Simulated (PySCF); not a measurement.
## Single-point calculation, with input and output: ThClO (charge +1)

The run: single-point calculation of ThClO, charge +1. Method and program: RKS PBE0, Th Stuttgart RSC 1997 with ECP60, O def2-SVP, Cl def2-SVP; non-relativistic Hamiltonian with a scalar-relativistic core potential; density fitting (PySCF 2.14.0).

It belongs to a series of runs on one base structure; here: finer grid at the relaxed geometry.

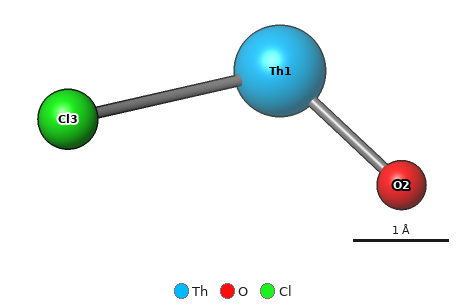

The structure as given in the input (ball-and-stick view, seen at a tilt; atoms are numbered from 1 in the order of the input). Sticks mark near contacts.

Results in brief

| quantity | value |
| --- | --- |
| outcome | converged |
| total energy | −942.513172 hartree |
| HOMO | −13.73 eV |
| LUMO | −7.85 eV |
| largest force (length of the vector) | 0.004 eV/Å |
| hardware | 2 threads of Arm Neoverse V1, 24 GiB of memory available, shared host |
| wall time | 16 s (CPU time 33 s) |
| peak memory | 0.99 GiB |

The input
```python
mol = gto.M(atom='''
Th     0.18735     0.00000    -0.35712
O      1.65602     0.00000     0.69684
Cl    -1.96983     0.00000     0.95492''',
    basis={'Th': 'Stuttgart RSC 1997', 'O': 'def2-SVP', 'Cl': 'def2-SVP'},
    ecp={'Th': 'Stuttgart RSC 1997'},
    charge=1, spin=0)
mf = dft.RKS(mol, xc='PBE0')
mf.grids.atom_grid = (75, 302)  # f atoms: at least (60, 302), unpruned
mf = mf.density_fit()  # Th AutoAux, O def2-universal-JKFIT, Cl def2-universal-JKFIT
mf.conv_tol = 1e-09; mf.max_cycle = 55
mf.kernel(dm0)
```

The script is an equivalent of the set-up of the self-consistent field. The run itself was carried out by a driver, which started from the orbitals of the step before it where there was one and computed the further properties.

Command:
```bash
OMP_NUM_THREADS=2 python <driver script>
```

What the program printed
```
init E= -942.513171793392
  HOMO = -0.504437379987974  LUMO = -0.288503525899174  gap/eV = 5.87586
cycle= 1 E= -942.513171767146  delta_E= 2.62e-08  |g|= 0.000493  |ddm|= 0.0057
  HOMO = -0.504474379360803  LUMO = -0.288472313750332  gap/eV = 5.87772
cycle= 2 E= -942.513171516107  delta_E= 2.51e-07  |g|= 0.00126  |ddm|= 0.0015
  HOMO = -0.504444421058407  LUMO = -0.28849608509005  gap/eV = 5.87625
cycle= 3 E= -942.513171812682  delta_E= -2.97e-07  |g|= 2.22e-05  |ddm|= 0.00107
  HOMO = -0.504446245591213  LUMO = -0.288494944159969  gap/eV = 5.87633
cycle= 4 E= -942.513171812816  delta_E= -1.34e-10  |g|= 6.23e-06  |ddm|= 3.68e-05
  HOMO = -0.504445847572859  LUMO = -0.288495817511198  gap/eV = 5.87630
Extra cycle  E= -942.513171812807  delta_E= 9.32e-12  |g|= 8.98e-06  |ddm|= 3.51e-05
converged SCF energy = -942.513171812807
```

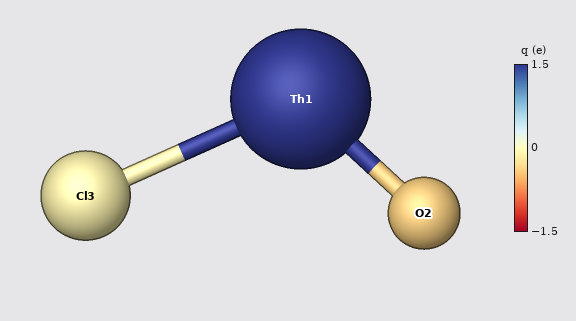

Mulliken charges, as the colour of each atom (ball-and-stick view, seen on its broad side; atoms are numbered from 1 in the order of the input). By element: Th +1.47, O −0.37 and Cl −0.10 e.
